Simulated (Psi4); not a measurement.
# M06-2X/cc-pVDZ run of CH4OZn (SMILES [CH3][Zn][OH])

What is the vertical ionisation energy of CH4OZn at M06-2X/cc-pVDZ? Input form: a Python script.

The calculation is run with Psi4 1.11.

4 further runs of the same task are left out: 1 that didn't finish, 3 set aside as unsound or not needed.

## (1) The system as given

CH4OZn has 7 atoms, charge 0, and is taken as a singlet. As SMILES, `[CH3][Zn][OH]`. The shape is that of a PBE0-D4/def2-TZVP optimisation.

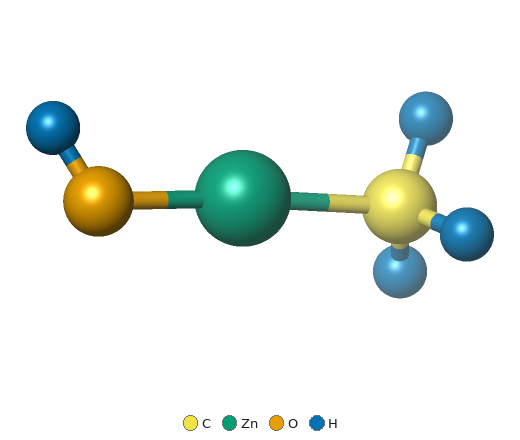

The structure, seen from a chosen angle (carbon yellow, zinc teal, oxygen amber, hydrogen blue).

## (2) The energy at M06-2X/cc-pVDZ

calc.py reads:

```python
import psi4

psi4.set_memory('1600 MB')
psi4.set_num_threads(1)
psi4.core.set_output_file('output.dat', False)

geom = psi4.geometry("""
0 1
C     -0.984000     0.656300    -0.330100
Zn     0.573500    -0.400800     0.047300
O      2.028700    -1.399800     0.276400
H     -1.755800     0.047700    -0.805700
H     -0.734800     1.481900    -0.999900
H     -1.397000     1.075000     0.590000
H      2.330400    -1.528500     1.176300
units angstrom
symmetry c1
no_reorient
no_com
""")

psi4.set_options({
    'reference': 'rks',
    'puream': True,
    'e_convergence': 1e-09,
    'd_convergence': 1e-08,
    'scf_type': 'pk',
    'dft_radial_points': 99,
    'dft_spherical_points': 590,
})

E, wfn = psi4.energy('m06-2x/cc-pVDZ', return_wfn=True)
psi4.oeprop(wfn, 'WIBERG_LOWDIN_INDICES', 'LOWDIN_CHARGES', 'MULLIKEN_CHARGES')
print(f'm06-2x/cc-pVDZ energy: {E:.10f} Eh')
```

The run is started by

```console
$ python calc.py
```

output.dat:

```text
[...]
  Running in c1 symmetry.
[...]
  Nuclear repulsion =  171.561528895289570
[...]
  Multiplicity = 1
[...]
  Nalpha       = 24
  Nbeta        = 24
[...]
    Number of basis functions: 91
[...]
   @RKS iter   1: -1892.74506869577135   -1.30657e+00   4.10653e-02 ADIIS/DIIS
[...]
   @RKS iter  13: -1895.10963261857296   -1.22782e-11   9.83615e-09 DIIS
[...]
    Orbital Energies [Eh]
    ---------------------
    Doubly Occupied:
       1A   -349.357751     2A    -42.872842     3A    -37.854872
       4A    -37.854466     5A    -37.851623     6A    -19.588866
       7A    -10.523616     8A     -5.061299     9A     -3.439842
      10A     -3.438826    11A     -3.433803    12A     -1.046377
      13A     -0.764147    14A     -0.637930    15A     -0.632895
      16A     -0.632777    17A     -0.632769    18A     -0.626198
      19A     -0.493551    20A     -0.449149    21A     -0.448287
      22A     -0.375860    23A     -0.344001    24A     -0.335736
[...]
  @RKS Final Energy: -1895.10963261857296
   => Energetics <=
    Nuclear Repulsion Energy =            171.5615288952895696
    One-Electron Energy =               -2983.2579513208352182
    Two-Electron Energy =                 957.6656829844569074
    DFT Exchange-Correlation Energy =     -41.0788931774842183
    Empirical Dispersion Energy =           0.0000000000000000
    VV10 Nonlocal Energy =                  0.0000000000000000
    Total Energy =                      -1895.1096326185729595
[...]
 Multipole Moments:
 ------------------------------------------------------------------------------------
     Multipole            Electronic (a.u.)      Nuclear  (a.u.)        Total (a.u.)
 ------------------------------------------------------------------------------------
 L = 1.  Multiply by 2.5417464519 to convert [e a0] to [Debye]
 Dipole X            :        -49.4578796           49.0826125           -0.3752670
 Dipole Y            :         34.7155464          -34.4090782            0.3064683
 Dipole Z            :         -2.5721620            3.0430260            0.4708640
 Magnitude           :                                                    0.6756190
[...]
  Mulliken Charges: (a.u.)
   Center  Symbol    Alpha    Beta     Spin     Total
       1     C     3.18499  3.18499  0.00000 -0.36999
       2    ZN    14.71680 14.71680  0.00000  0.56640
       3     O     4.26554  4.26554  0.00000 -0.53107
       4     H     0.47048  0.47048  0.00000  0.05905
       5     H     0.47039  0.47039  0.00000  0.05922
       6     H     0.47303  0.47303  0.00000  0.05395
       7     H     0.41878  0.41878  0.00000  0.16244
   Total alpha = 24.00000, Total beta = 24.00000, Total charge = -0.00000
  Lowdin Charges: (a.u.)
[...]
```

Standard output:

```text
m06-2x/cc-pVDZ energy: -1895.1096326186 Eh
```

Wall time 67 s (1 thread of Intel Xeon 6975P-C (Granite Rapids), shared host); peak memory 1.9 GiB.

## (3) The doublet cation

run.py reads:

```python
import psi4

psi4.set_memory(1600000000)
psi4.set_num_threads(1)
psi4.core.set_output_file('ch4ozn.out', False)

geom = psi4.geometry("""
1 2
C     -0.984000     0.656300    -0.330100
Zn     0.573500    -0.400800     0.047300
O      2.028700    -1.399800     0.276400
H     -1.755800     0.047700    -0.805700
H     -0.734800     1.481900    -0.999900
H     -1.397000     1.075000     0.590000
H      2.330400    -1.528500     1.176300
symmetry c1
""")

psi4.set_options({
    'basis': 'cc-pVDZ',
    'reference': 'uks',
    'puream': True,
    'e_convergence': 1e-09,
    'd_convergence': 1e-08,
    'scf_type': 'pk',
    'dft_radial_points': 99,
    'dft_spherical_points': 590,
    'maxiter': 100,
})

E = psi4.energy("m06-2x")
print(f'm06-2x energy: {E:.10f} Eh')
```

The run is started by

```console
$ python run.py
```

ch4ozn.out:

```text
[...]
  Running in c1 symmetry.
[...]
  Nuclear repulsion =  171.561528895289541
[...]
  Multiplicity = 2
[...]
  Nalpha       = 24
  Nbeta        = 23
[...]
    Number of basis functions: 91
[...]
   @UKS iter   1: -1892.36005584703662   -9.21557e-01   4.11390e-02 DIIS/ADIIS
[...]
   @UKS iter  22: -1894.72284699889155   -6.13909e-12   4.66524e-09 DIIS
[...]
   @S^2 Observed:                7.526268346E-01
[...]
    Orbital Energies [Eh]
    ---------------------
    Alpha Occupied:
       1A   -349.617584     2A    -43.132663     3A    -38.114645
       4A    -38.113232     5A    -38.112079     6A    -20.045755
       7A    -10.709302     8A     -5.321617     9A     -3.699075
      10A     -3.697288    11A     -3.696739    12A     -1.498237
      13A     -0.970082    14A     -0.934001    15A     -0.907540
      16A     -0.895043    17A     -0.889765    18A     -0.889741
      19A     -0.851237    20A     -0.822972    21A     -0.774918
      22A     -0.622440    23A     -0.621842    24A     -0.539650
    Alpha Virtual:
      25A     -0.216450    26A     -0.179105    27A     -0.176877
[...]
  @UKS Final Energy: -1894.72284699889155
   => Energetics <=
    Nuclear Repulsion Energy =            171.5615288952895412
    One-Electron Energy =               -2970.1057924724314034
    Two-Electron Energy =                 944.7160030078416639
    DFT Exchange-Correlation Energy =     -40.8945864295912287
    Empirical Dispersion Energy =           0.0000000000000000
    VV10 Nonlocal Energy =                  0.0000000000000000
    Total Energy =                      -1894.7228469988915549
[...]
 Multipole Moments:
 ------------------------------------------------------------------------------------
     Multipole            Electronic (a.u.)      Nuclear  (a.u.)        Total (a.u.)
 ------------------------------------------------------------------------------------
 L = 1.  Multiply by 2.5417464519 to convert [e a0] to [Debye]
 Dipole X            :          4.6951963           -3.6036999            1.0914964
 Dipole Y            :         -3.1918685            2.5072227           -0.6846458
 Dipole Z            :          1.0898189           -0.2126297            0.8771892
 Magnitude           :                                                    1.5587062
[...]
```

The script printed:

```text
m06-2x energy: -1894.7228469989 Eh
```

Wall time 98 s (1 thread of Intel Xeon 6975P-C (Granite Rapids), shared host); peak memory 1.9 GiB.

## (4) Outcome

Level: M06-2X/cc-pVDZ.

| quantity | value |
| --- | --- |
| singlet CH4OZn: total energy | -1895.10963 Eh |
| singlet CH4OZn: dipole moment | 1.72 D |
| singlet CH4OZn: HOMO energy | -9.14 eV |
| singlet CH4OZn: LUMO energy | 0.12 eV |
| singlet CH4OZn: HOMO–LUMO gap | 9.26 eV |
| doublet cation: total energy | -1894.72285 Eh |
| doublet cation: HOMO energy (highest over α and β) | -14.68 eV |
| doublet cation: LUMO energy (lowest over α and β) | -11.62 eV |
| doublet cation: ⟨S²⟩ | 0.753 |
| vertical ionisation energy (to the doublet cation) | 10.525 eV |

**Reading.** The vertical ionisation energy comes to 10.52 eV (243 kcal/mol). −ε(HOMO) before ionisation, 9.14 eV, is 1.39 eV below this ionisation energy. Mulliken charges (singlet CH4OZn) run from -0.53 on O3 to +0.57 on Zn2; they depend strongly on the basis.
